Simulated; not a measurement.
# 2H-CrSTe monolayer in a perpendicular field

Wanted: the out-of-plane response of the 2H-CrSTe monolayer. A positive field points along +c.

Main program and level: unnamed code; plane-wave DFT, PBE-D3(BJ), built-in PAW, in the first sound run; inputs show where later runs differ.

## (1) The structure

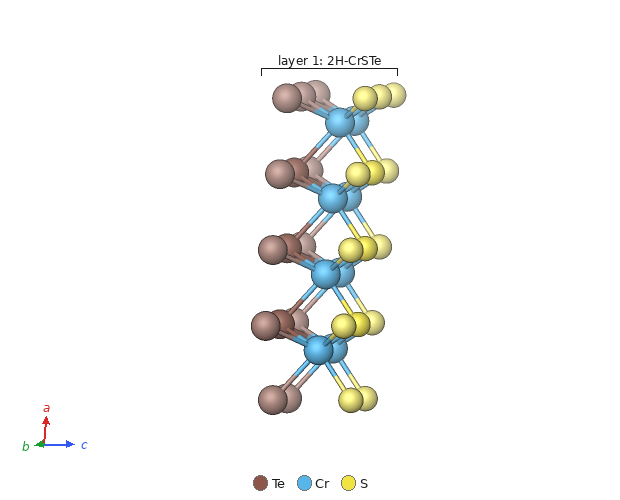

The cell as given, from the side, with the c axis across the page (tellurium brown, chromium blue, sulfur yellow). 3×1×1 cells are drawn. Some periodic images of atoms are drawn too.

The cell holds 3 atoms: 1 Te, 1 Cr and 1 S. Its edges and angles: a = 3.365 Å, b = 3.365 Å, c = 37.174 Å, α = 90.0°, β = 90.0°, γ = 120.0°. Vacuum lies along c.

## (2) Relaxing the slab

The starting cell is a guess, so the in-plane lattice and the atoms are relaxed first, with the slab cut off from its images along the normal.

Input file input.yaml:

```yaml
crystal:
  lattice:
    - [3.365, 0.0, 0.0]
    - [-1.6825, 2.9141754837, 0.0]
    - [0.0, 0.0, 37.1736110956]
  atoms:
    - { symbol: Te, position: [0.3333333333, 0.6666666667, 0.4586586962] }
    - { symbol: Cr, position: [0.0, 0.0, 0.507180115] }
    - { symbol: S, position: [0.3333333333, 0.6666666667, 0.5413413038] }
  periodic: [true, true, false]
kpoints:
  mp_grid: { grid: [12, 12, 1] }
hamiltonian:
  xc: pbe
  dispersion: d3bj
scf:
  occupations: { method: fermi_dirac, width: 0.05 }
  convergence: { dr2_threshold: 1.0e-09 }
relax:
  f_tol: 0.004
  max_steps: 90
  cell: {}
output:
  write_potential: true
  write_density: true
  volumetric_format: npy
```

Launch:

```console
$ dft run input.yaml --threads 4 --pin off --max-ram 6144MiB --backend cpu --events-out ev --progress --plain --runs-dir out
```

Numbers of over 12 decimals in the logs are rounded to 6 here.

Output:

```text
Warning: relax.cell: scf.convergence.dr2_threshold = 1e-9 eV is looser than the 1.7552142292e-10 eV advised for a relaxation that steers and ends on the stress (1e-10 eV for each atom of the cell: 3, times the square of relax.cell.stress_2d_tol = 0.05 N/m over 13.1 Å (the atoms' height at the walk's start and 5 Å past either face), 3.824e-2 GPa, over a crystal's default 0.05). What an SCF threshold leaves in a stress goes as its square root, and in the free energy as the threshold itself, and one threshold admits the most on a small cell: [figures from the program's tests cut] Set scf.convergence.dr2_threshold to 1.7552142292e-10 eV or tighter. [rest of the remark cut]
Engine: dft, x86_64-unknown-linux-gnu
Pseudopotentials: kind: paw
Pseudopotential: Te, paw, valence charge 16, recommended cutoff 420 eV (normal), Te.paw
Pseudopotential: Cr, paw, valence charge 14, recommended cutoff 420 eV (normal), Cr.paw
Pseudopotential: S, paw, valence charge 6, recommended cutoff 420 eV (normal), S.paw
Functional definition: PBE
  parameter kappa = 0.804
  parameter beta = 0.066725
  exchange = pbe_x(kappa = kappa, mu = beta*pi^2/3)
  correlation = pbe_c(beta = beta)
Crystal: 3 atoms, lattice volume = 364.532 Å³
Basis set: ecut = 420 eV, 7193 PW (Γ), exchange–correlation on 48×48×500 points (8 copies of the dense FFT grid, shifted against one another)
Bands: 22, of which v1, the nominal top of the filled ones, is band 18 counted from 1 (17 counted from 0)
Symmetry: 6 space group operations
Space group: P3m1 (ITA 156), of the structure as read, at distance tolerance 7.1e-5 Å
k-points: 19 of 144 (time reversal used)
Non-local potential: Te, projectors of the file, l = 0: 2, l = 1: 2, l = 2: 2, l = 3: 2
Non-local potential: Cr, projectors of the file, l = 0: 3, l = 1: 2, l = 2: 3, l = 3: 1
Non-local potential: S, projectors of the file, l = 0: 2, l = 1: 2, l = 2: 2
PAW form: soft (Blöchl's): semilocal exchange-correlation on the pseudo side does not see the compensation charge
PAW one-centre angular grid: Te, 590 points (default); XC on 64 Gauss nodes
PAW one-centre angular grid: Cr, 590 points (default); XC on 64 Gauss nodes
PAW one-centre angular grid: S, 110 points (default); XC on 64 Gauss nodes
Initial density: superposition of atomic densities (neutral atoms: chi_scale 0, normalization atom), corrected by the library's trained network
Initial wavefunctions: pseudopotential atomic-orbital guess
Functional: x = pbe(κ = 0.804, μ = 0.219515), c = pbe(β = 0.066725)
SCF iter   1: F=—  HF=-11261.497083 eV  |F-HF|=—  |Δ(HF+E_count)|=         —  Δρ=2.12e-3  dr2=4.78e-2  ethr=1.77e-3  ⟨swp⟩=16.9  Hψ=3687  notcnv=0
preconditioner: auto → LDOS  [metal: Δε(μ)=0.072 eV  Ē_g=6.416 eV  σ=0.050 eV  W_gap=0.33  n_scr=20 (ndim 8)  ℏωp=8.3 eV  f_vac=0.805  D(μ)=1.80/eV (n_scr^D=10)  β→1.0]
SCF iter   2: F=—  HF=-11261.534555 eV  |F-HF|=—  |Δ(HF+E_count)|=   3.75e-2  Δρ=5.83e-3  dr2=5.39e-1  ethr=1.33e-4  ⟨swp⟩=4.3  Hψ=1093  notcnv=0
SCF iter   3: F=—  HF=-11261.500846 eV  |F-HF|=—  |Δ(HF+E_count)|=   3.37e-2  Δρ=2.08e-3  dr2=3.95e-2  ethr=1.33e-4  ⟨swp⟩=3.6  Hψ=770  notcnv=0
SCF iter   4: F=—  HF=-11261.497636 eV  |F-HF|=—  |Δ(HF+E_count)|=   3.21e-3  Δρ=2.46e-4  dr2=8.78e-4  ethr=1.10e-4  ⟨swp⟩=2.0  Hψ=618  notcnv=0
SCF iter   5: F=—  HF=-11261.497874 eV  |F-HF|=—  |Δ(HF+E_count)|=   2.38e-4  Δρ=1.45e-4  dr2=1.73e-4  ethr=2.44e-6  ⟨swp⟩=3.6  Hψ=881  notcnv=0
SCF iter   6: F=—  HF=-11261.497831 eV  |F-HF|=—  |Δ(HF+E_count)|=   4.31e-5  Δρ=6.62e-5  dr2=2.79e-5  ethr=4.80e-7  ⟨swp⟩=3.1  Hψ=734  notcnv=0
SCF iter   7: F=—  HF=-11261.497802 eV  |F-HF|=—  |Δ(HF+E_count)|=   2.87e-5  Δρ=2.19e-5  dr2=2.27e-6  ethr=7.74e-8  ⟨swp⟩=3.3  Hψ=853  notcnv=0
SCF iter   8: F=—  HF=-11261.497719 eV  |F-HF|=—  |Δ(HF+E_count)|=   8.37e-5  Δρ=5.13e-6  dr2=1.16e-7  ethr=6.31e-9  ⟨swp⟩=3.4  Hψ=781  notcnv=0
SCF iter   9: F=—  HF=-11261.497719 eV  |F-HF|=—  |Δ(HF+E_count)|=   2.23e-7  Δρ=2.10e-6  dr2=2.01e-8  ethr=3.23e-10  ⟨swp⟩=3.0  Hψ=857  notcnv=0
SCF iter  10: F=—  HF=-11261.497719 eV  |F-HF|=—  |Δ(HF+E_count)|=   1.59e-8  Δρ=6.91e-7  dr2=2.59e-9  ethr=5.59e-11  ⟨swp⟩=3.6  Hψ=980  notcnv=0
SCF iter  11: F=-11261.497719 eV  HF=-11261.497719 eV  |F-HF|=4.58e-9  |Δ(HF+E_count)|=   1.54e-8  Δρ=1.93e-7  dr2=1.87e-10  ethr=2.78e-12  ⟨swp⟩=12.0  Hψ=3174  notcnv=0
SCF 1 converged in 11 iterations: F = -11261.497719 eV  dr2 = 1.87e-10
  greatest PAW one-centre occupation: 1.000 electrons in one spin orbital (limit 2), on the Cr atom at site 1 (counted from 0), in its partial waves of l = 0
relax step   1: F+E_penalty+E_count = -11261.49771902 eV  Δ(F+E_penalty+E_count) = +0.000e0 eV  max|allowed force component| = 3.756e-1 eV/Å  Δτ_max = 0.0000 Å  P = -3.497 N/m  Ω = 364.532 Å³  fix = [c, alpha, beta]  reactions: c -0.000 N/m  (11 SCF iters, accepted)
Crystal: 3 atoms, lattice volume = 342.030 Å³
Basis set: ecut = 420 eV, 6809 PW (Γ), exchange–correlation on 48×48×500 points (8 copies of the dense FFT grid, shifted against one another)
Initial density: handed on by an earlier stage of this run
Initial wavefunctions: those handed on with the density
iter 1 solved again at ethr=2.61e-4 eV; its pass at ethr=3.10e-3 eV (dr2=9.40e-2 eV) is discarded
SCF iter   1: F=—  HF=-11261.613123 eV  |F-HF|=—  |Δ(HF+E_count)|=         —  Δρ=4.52e-3  dr2=9.53e-2  ethr=2.61e-4  ⟨swp⟩=2.8  Hψ=3761  notcnv=0
preconditioner: auto → LDOS  [insulator: Δε(μ)=0.321 eV  Ē_g=6.647 eV  σ=0.050 eV  W_gap=0.92  n_scr=22 (ndim 8)  ℏωp=8.5 eV  f_vac=0.801  D(μ)=0.09/eV (n_scr^D=2)  ε∞_Penn≈2.6  β→1.0]
SCF iter   2: F=—  HF=-11261.657988 eV  |F-HF|=—  |Δ(HF+E_count)|=   4.49e-2  Δρ=1.12e-2  dr2=5.49e-1  ethr=2.61e-4  ⟨swp⟩=3.3  Hψ=902  notcnv=0  recentre
SCF iter   3: F=—  HF=-11261.605111 eV  |F-HF|=—  |Δ(HF+E_count)|=   5.29e-2  Δρ=3.28e-3  dr2=5.41e-2  ethr=2.61e-4  ⟨swp⟩=3.7  Hψ=1162  notcnv=0
SCF iter   4: F=—  HF=-11261.600809 eV  |F-HF|=—  |Δ(HF+E_count)|=   4.30e-3  Δρ=5.08e-4  dr2=2.08e-3  ethr=1.50e-4  ⟨swp⟩=2.3  Hψ=600  notcnv=0
SCF iter   5: F=—  HF=-11261.600788 eV  |F-HF|=—  |Δ(HF+E_count)|=   2.10e-5  Δρ=2.43e-4  dr2=2.28e-4  ethr=5.78e-6  ⟨swp⟩=3.3  Hψ=827  notcnv=0
SCF iter   6: F=—  HF=-11261.600820 eV  |F-HF|=—  |Δ(HF+E_count)|=   3.21e-5  Δρ=6.93e-5  dr2=1.51e-5  ethr=6.33e-7  ⟨swp⟩=2.7  Hψ=703  notcnv=0
SCF iter   7: F=—  HF=-11261.600795 eV  |F-HF|=—  |Δ(HF+E_count)|=   2.51e-5  Δρ=1.32e-5  dr2=4.00e-7  ethr=4.19e-8  ⟨swp⟩=3.5  Hψ=985  notcnv=0
SCF iter   8: F=—  HF=-11261.600718 eV  |F-HF|=—  |Δ(HF+E_count)|=   7.76e-5  Δρ=9.15e-6  dr2=3.87e-7  ethr=1.11e-9  ⟨swp⟩=3.5  Hψ=960  notcnv=0
[...]
SCF iter   1: F=—  HF=-11261.602463 eV  |F-HF|=—  |Δ(HF+E_count)|=         —  Δρ=7.43e-4  dr2=4.28e-3  ethr=1.11e-5  ⟨swp⟩=3.1  Hψ=3628  notcnv=0
preconditioner: auto → Resta (q_TF=auto, 1.881 Å⁻¹)  ε∞=2.6  [insulator: Δε(μ)=0.408 eV  Ē_g=6.699 eV  σ=0.050 eV  W_gap=0.97  n_scr=22 (ndim 8)  ℏωp=8.6 eV  f_vac=0.802  D(μ)=0.05/eV (n_scr^D=0)  ε∞_Penn≈2.6  vacuum switching on, ρ_ref=3.3e-3 e/Å³]
SCF iter   2: F=—  HF=-11261.601952 eV  |F-HF|=—  |Δ(HF+E_count)|=   5.11e-4  Δρ=1.07e-3  dr2=5.23e-3  ethr=1.11e-5  ⟨swp⟩=2.2  Hψ=574  notcnv=0
SCF iter   3: F=—  HF=-11261.602311 eV  |F-HF|=—  |Δ(HF+E_count)|=   3.59e-4  Δρ=1.36e-3  dr2=1.04e-2  ethr=1.11e-5  ⟨swp⟩=2.8  Hψ=789  notcnv=0
SCF iter   4: F=—  HF=-11261.601563 eV  |F-HF|=—  |Δ(HF+E_count)|=   7.48e-4  Δρ=1.46e-4  dr2=9.46e-5  ethr=1.11e-5  ⟨swp⟩=2.2  Hψ=560  notcnv=0
SCF iter   5: F=—  HF=-11261.601556 eV  |F-HF|=—  |Δ(HF+E_count)|=   7.18e-6  Δρ=9.79e-5  dr2=5.02e-5  ethr=2.63e-7  ⟨swp⟩=3.7  Hψ=866  notcnv=0
SCF iter   6: F=—  HF=-11261.601550 eV  |F-HF|=—  |Δ(HF+E_count)|=   6.27e-6  Δρ=5.54e-5  dr2=1.44e-5  ethr=1.39e-7  ⟨swp⟩=2.1  Hψ=607  notcnv=0
SCF iter   7: F=—  HF=-11261.601548 eV  |F-HF|=—  |Δ(HF+E_count)|=   1.22e-6  Δρ=1.83e-5  dr2=1.50e-6  ethr=3.99e-8  ⟨swp⟩=2.0  Hψ=598  notcnv=0
SCF iter   8: F=—  HF=-11261.601457 eV  |F-HF|=—  |Δ(HF+E_count)|=   9.18e-5  Δρ=2.65e-6  dr2=1.79e-8  ethr=4.18e-9  ⟨swp⟩=2.9  Hψ=868  notcnv=0
SCF iter   9: F=—  HF=-11261.601457 eV  |F-HF|=—  |Δ(HF+E_count)|=   1.38e-8  Δρ=1.08e-6  dr2=4.61e-9  ethr=4.96e-11  ⟨swp⟩=3.8  Hψ=1051  notcnv=0
SCF iter  10: F=-11261.601457 eV  HF=-11261.601457 eV  |F-HF|=4.82e-10  |Δ(HF+E_count)|=   1.59e-9  Δρ=2.87e-7  dr2=5.36e-10  ethr=2.78e-12  ⟨swp⟩=10.3  Hψ=3431  notcnv=0
SCF 3 converged in 10 iterations: F = -11261.601457 eV  dr2 = 5.36e-10
relax step   3: F+E_penalty+E_count = -11261.60145660 eV  Δ(F+E_penalty+E_count) = -7.387e-4 eV  max|allowed force component| = 3.296e-1 eV/Å  Δτ_max = 0.0141 Å  P = +0.488 N/m  Ω = 335.661 Å³  energy of the carried Pulay correction = +9.387e-4 eV  fix = [c, alpha, beta]  reactions: c +0.000 N/m  (10 SCF iters, accepted)
[...]
relax step   4: F+E_penalty+E_count = -11261.60526494 eV  Δ(F+E_penalty+E_count) = -3.808e-3 eV  max|allowed force component| = 3.331e-2 eV/Å  Δτ_max = 0.0124 Å  P = -0.067 N/m  Ω = 337.253 Å³  energy of the carried Pulay correction = +8.849e-4 eV  fix = [c, alpha, beta]  reactions: c -0.000 N/m  (9 SCF iters, accepted)
[...]
relax step   5: F+E_penalty+E_count = -11261.60521947 eV  Δ(F+E_penalty+E_count) = +4.547e-5 eV  max|allowed force component| = 5.133e-2 eV/Å  Δτ_max = 0.0040 Å  P = +0.054 N/m  Ω = 337.087 Å³  energy of the carried Pulay correction = +8.905e-4 eV  fix = [c, alpha, beta]  (8 SCF iters, rejected (line search))
[...]
relax step   6: F+E_penalty+E_count = -11261.60531626 eV  Δ(F+E_penalty+E_count) = -5.132e-5 eV  max|allowed force component| = 2.720e-4 eV/Å  Δτ_max = 0.0014 Å  P = +0.001 N/m  Ω = 337.080 Å³  energy of the carried Pulay correction = +8.907e-4 eV  fix = [c, alpha, beta]  reactions: c +0.000 N/m  (7 SCF iters, accepted)
Initial wavefunctions: pseudopotential atomic-orbital guess (no wavefunctions were taken with the density)
iter 1 solved again at ethr=2.99e-7 eV; its pass at ethr=3.10e-3 eV (dr2=1.08e-4 eV) is discarded
SCF iter   1: F=—  HF=-11261.604557 eV  |F-HF|=—  |Δ(HF+E_count)|=         —  Δρ=2.88e-5  dr2=3.44e-7  ethr=2.99e-7  ⟨swp⟩=6.1  Hψ=5440  notcnv=0
preconditioner: auto → LDOS  [insulator: Δε(μ)=0.356 eV  Ē_g=6.659 eV  σ=0.050 eV  W_gap=0.94  n_scr=22 (ndim 8)  ℏωp=8.6 eV  f_vac=0.802  D(μ)=0.08/eV (n_scr^D=2)  ε∞_Penn≈2.7  β→1.0]
SCF iter   2: F=—  HF=-11261.604466 eV  |F-HF|=—  |Δ(HF+E_count)|=   9.10e-5  Δρ=3.86e-5  dr2=6.14e-6  ethr=9.57e-10  ⟨swp⟩=4.2  Hψ=1118  notcnv=0
SCF iter   3: F=—  HF=-11261.604466 eV  |F-HF|=—  |Δ(HF+E_count)|=   5.54e-7  Δρ=3.84e-5  dr2=7.77e-6  ethr=9.57e-10  ⟨swp⟩=3.5  Hψ=905  notcnv=0
SCF iter   4: F=—  HF=-11261.604466 eV  |F-HF|=—  |Δ(HF+E_count)|=   1.46e-7  Δρ=7.34e-6  dr2=2.46e-7  ethr=9.57e-10  ⟨swp⟩=3.9  Hψ=1049  notcnv=0
SCF iter   5: F=—  HF=-11261.604466 eV  |F-HF|=—  |Δ(HF+E_count)|=   3.62e-8  Δρ=9.78e-7  dr2=9.13e-9  ethr=6.82e-10  ⟨swp⟩=2.4  Hψ=526  notcnv=0
SCF iter   6: F=-11261.604466 eV  HF=-11261.604466 eV  |F-HF|=1.05e-8  |Δ(HF+E_count)|=   1.15e-8  Δρ=3.15e-7  dr2=4.43e-10  ethr=2.78e-12  ⟨swp⟩=14.7  Hψ=4373  notcnv=0
SCF 7 converged in 6 iterations: F = -11261.604466 eV  dr2 = 4.43e-10
relax step   7: F+E_penalty+E_count = -11261.60446564 eV  Δ(F+E_penalty+E_count) = +8.506e-4 eV  max|allowed force component| = 2.356e-4 eV/Å  Δτ_max = 0.0000 Å  P = +0.002 N/m  Ω = 337.080 Å³  fix = [c, alpha, beta]  reactions: c +0.000 N/m  stress off target by 1.88e-3 N/m on what of the cell is left free  SCF on the basis re-selected at this cell (its energy is not comparable with the rows above)  (6 SCF iters)
basis re-selected at this cell: Δ(F+E_penalty+E_count) = +8.506e-4 eV, ΔP = +0.001 N/m vs the last step (what re-selecting the basis moved, of the pressure what is left beyond the Pulay correction that the steps carried, after the strain that the cell walked since its last selection, with what the two solves' SCF thresholds leave and, on support functions, any second-order correction that the steps lacked; it is no m [...]
SCF converged after 6 iterations
Free energy (F): -11261.604466 eV
Harris-Foulkes:  -11261.604466 eV  (|F-HF|=1.05e-8)
Internal energy: -11261.603400 eV  (E = F + TS)
E sigma→0 (E₀):  -11261.603933 eV
Entropy (-TS):   -0.001066 eV (-0.355 meV/atom)
Fermi energy:    -4.776377 eV
--- Per-component energies (eV) ---
  E_band       = -1043.029084
  E_kinetic    = 633.140836
  E_local      = -103582.010092  (includes V_loc(G=0)·N_el)
  E_nonlocal   = -202.387476
  E_hartree    = 51552.196244
  E_xc         = -361.980770
  E_vxc        = -370.994047  (∫ρ·V_xc dr)
  E_paw        = -6458.200335  (= ΣΔE_a)
  E_vpaw       = -625.168642  (= ΣTr[D̂ρ^β])
  E_aug_tail   = 0.000179  (compensation charges beyond the density's cutoff)
  E_ewald      = 47158.585730
  E_disp       = -0.947717  (pairwise vdW)
  E_smearing   = -0.001066  (= −TS)
  E_closure    = 0.000000  (closes the sum)
  Σ components = -11261.604466   (vs F -11261.604466, Δ=0.00e0)
--- Forces (eV/Å), atoms counted from 1 ---
  atom   1  Te    -0.00000000     0.00000000    -0.00000383
  atom   2  Cr     0.00000000    -0.00000000    -0.00023451
  atom   3  S      0.00000000     0.00000000     0.00023419
  max |Σ_I F_I| component: 4.15e-6 eV/Å
--- 2D stress c σ (N/m, compression-positive) ---
        0.001876       0.000000       0.000000
        0.000000       0.001876       0.000000
        0.000000       0.000000       0.000000
  P = ½ c Tr σ = 0.0019 N/m
--- Band table (eV; the first three rows and the last of 19) ---
  k-point 0: bands = [... 14 lower, -7.3140, -5.8534, -5.8534, -4.9609, -2.6586, -2.6586, -1.5270, -1.2554]
  k-point 1: bands = [... 14 lower, -7.2974, -5.9935, -5.9142, -4.9846, -2.8833, -2.6868, -2.0634, -1.4751]
  k-point 2: bands = [... 14 lower, -7.2820, -6.4852, -6.0258, -5.1467, -3.4459, -3.1343, -2.8804, -1.8459]
  k-point 18: bands = [... 14 lower, -8.6407, -8.4649, -6.7203, -5.4098, -4.6054, -3.7600, -3.4160, -2.0360]
  the weakly bound empty levels are not read free of the cell's end (no_gap_told)
--- Relaxed structure (6 steps of the walk, 5 accepted, 1 SCFs on fresh bases) ---
  F+E_penalty+E_count = -11261.60446564 eV   max|allowed force component| = 2.356e-4 eV/Å   (the final SCF, on the basis selected at the relaxed cell)
  cell:  # Å, volume = 337.0804 Å³
    - [3.235818, 0.0, 0]
    - [-1.617909, 2.802301, 0]
    - [0, 0, 37.1736110956]
  atoms:
    - { symbol: Te, position: [0.333333, 0.666667, 0.457525] }
    - { symbol: Cr, position: [-5.472566620929207e-19, -3.700743415524895e-17, 0.506511] }
    - { symbol: S, position: [0.333333, 0.666667, 0.543144] }
```

The job ended after 24 s (4 threads of Intel Xeon Platinum 8488C (Sapphire Rapids), shared host; peak memory 0.76 GiB; 88 s of CPU time).

This run has no spin polarisation, although Cr can carry a moment.

The steps of the relaxation:

| step | energy less that of the first step (eV) | largest force component (eV/Å) | volume (Å³) |
| --- | --- | --- | --- |
| 1 | 0.0000 | 0.3756 | 364.53 |
| 2 | -0.1030 | 0.1150 | 342.03 |
| 3 | -0.1037 | 0.3296 | 335.66 |
| 4 | -0.1075 | 0.0333 | 337.25 |
| 5 | -0.1075 | 0.0513 | 337.09 |
| 6 | -0.1076 | 0.0003 | 337.08 |
| 7* | -0.1067 | 0.0002 | 337.08 |

Relaxation steps marked * repeat the geometry before them on a plane-wave basis chosen anew for their cell, so energy and pressure can jump there. Relaxation step 5 was tried and not accepted.

Forces are held to the 6 operations that the run works with; a distortion that breaks them can't arise in this run.

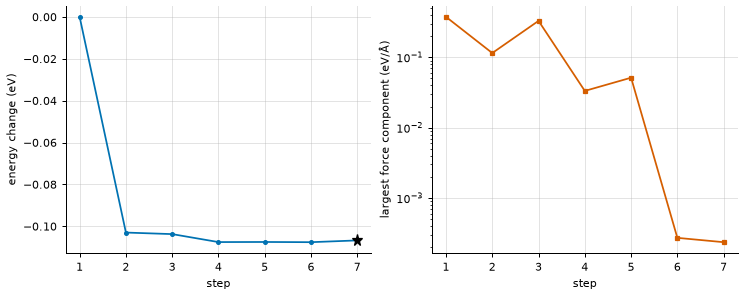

Energy and largest force along the relaxation. Stars mark steps on a basis chosen anew.

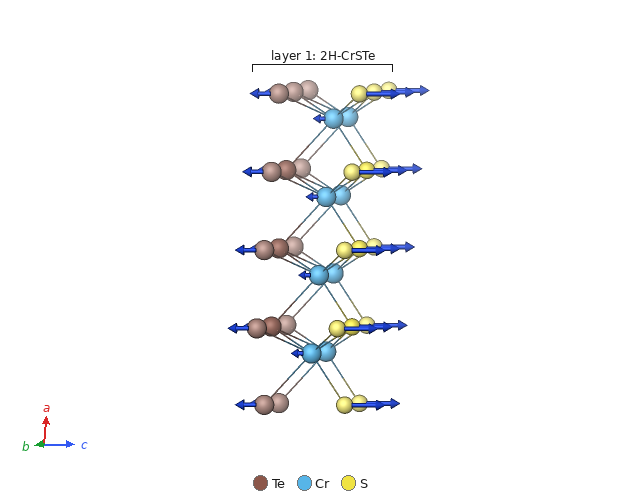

Displacements in the relaxation, exaggerated, measured against the changing cell; the longest in the cell stands for 0.07 Å. 3×1×1 cells are drawn. Some periodic images of atoms are drawn too.

| cell as run | before | after | change |
| --- | --- | --- | --- |
| a (Å) | 3.365 | 3.236 | -3.8 % |
| b (Å) | 3.365 | 3.236 | -3.8 % |

The atoms that moved most (Å, along periodic axes as changes of fractional coordinates times the final cell, across vacuum about the mean position):

| atom | dx | dy | dz | length |
| --- | --- | --- | --- | --- |
| S3 | 0.000 | 0.000 | 0.067 | 0.067 |
| Te1 | 0.000 | 0.000 | -0.042 | 0.042 |
| Cr2 | 0.000 | 0.000 | -0.025 | 0.025 |

Final coordinates:

```cif
data_structure
_symmetry_space_group_name_H-M 'P 1'
_symmetry_Int_Tables_number 1
_cell_length_a 3.2358
_cell_length_b 3.2358
_cell_length_c 37.1736
_cell_angle_alpha 90.000
_cell_angle_beta 90.000
_cell_angle_gamma 120.000
_cell_volume 337.08
loop_
_atom_site_label
_atom_site_type_symbol
_atom_site_fract_x
_atom_site_fract_y
_atom_site_fract_z
_atom_site_occupancy
Te1 Te 0.33333 0.66667 0.45752 1
Cr2 Cr 0.00000 0.00000 0.50651 1
S3 S 0.33333 0.66667 0.54314 1
```

Numbers from this step:

* energy at zero smearing: -11261.6039 eV

The lattice constant a goes from 3.365 to 3.236 Å.

[end of part 1 of 4]

[Logs are printed without paths, hosts, clocks, repeated set-up lines and the standing remarks that a program may print on its own settings, such as how far it seeks lower states.]

[Hosts, paths, dates, database ids (printed as entryN), source tags and the programs' standing remarks are cut or masked in the printed files.]

[Maps of the electrostatic potential energy from the program leave out the sawtooth potential of an applied field or a dipole correction, so their vacuum need not be flat; planar profiles and work functions include it.]
